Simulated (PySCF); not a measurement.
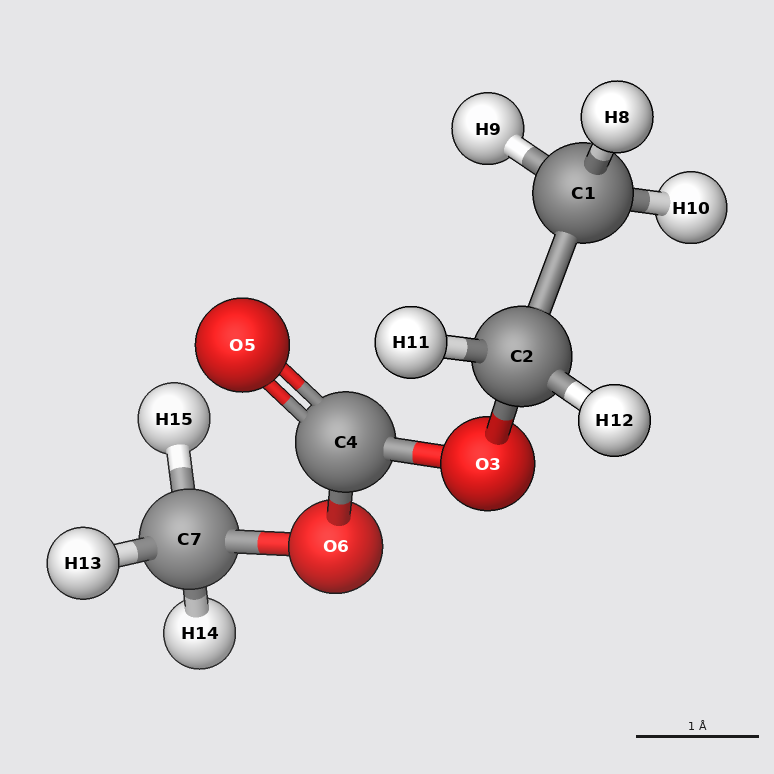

The view is orthographic, and the bar gives the scale. The computed structure is the end point of a PBE0-D3(BJ)/def2-SVP optimisation. No frequency run is at hand to confirm it as a minimum.

Write Cartesian coordinates in Å in the frame of the picture: x to the right, y up, z towards the viewer, origin at the mean of the atomic positions.

```xyz
15
C4H8O3
C    1.51   1.54   1.01
C    1.01   0.20   1.49
O    0.73  -0.68   0.40
C   -0.44  -0.50  -0.21
O   -1.28   0.30   0.10
O   -0.52  -1.36  -1.22
C   -1.72  -1.30  -1.96
H    1.79   2.17   1.87
H    0.73   2.07   0.45
H    2.40   1.42   0.37
H    0.10   0.32   2.10
H    1.77  -0.32   2.08
H   -2.59  -1.50  -1.33
H   -1.64  -2.07  -2.74
H   -1.85  -0.31  -2.43
```

Time and hardware: the PBE0-D3(BJ)/def2-SVP geometry optimisation behind this (15 atoms in its input) took 1.7 min of wall time on one thread (processor not recorded).
